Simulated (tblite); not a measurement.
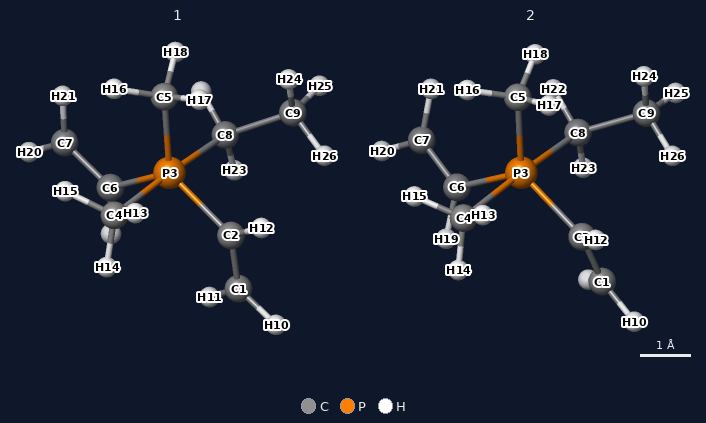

Two geometries of C₈H₁₇P, drawn at one scale. One is the start of a relaxation, the other its converged end. Style: ball-and-stick. Shown at a tilt.

Level of theory: tblite, GFN2-xTB geometry optimisation, gas phase. 

### Which geometry has the lower energy?

Structure 2 is the relaxed one. H11 moves most after the best rigid fit: 0.68 Å. Largest moves by element: H 0.68 Å, C 0.28 Å, P 0.05 Å. Near-neighbour distances that change, for instance: P3–C4 1.847 → 1.977 Å, P3–C8 1.856 → 1.956 Å, C4–H13 1.125 → 1.090 Å, P3–C6 1.797 → 1.830 Å. Among the angles between lasting bonds that change: P3–C6–H19 119.8° → 114.3°, H16–C5–H18 105.7° → 110.4°, P3–C2–H12 118.0° → 114.5°. Groups turn about C2–P3 by about 25°, P3–C6 by about 20°. Over 125 geometry steps the energy falls by 9.94 kcal/mol. Cost: 1.9 s on 1 thread of Arm Neoverse N1, with other jobs on the host.
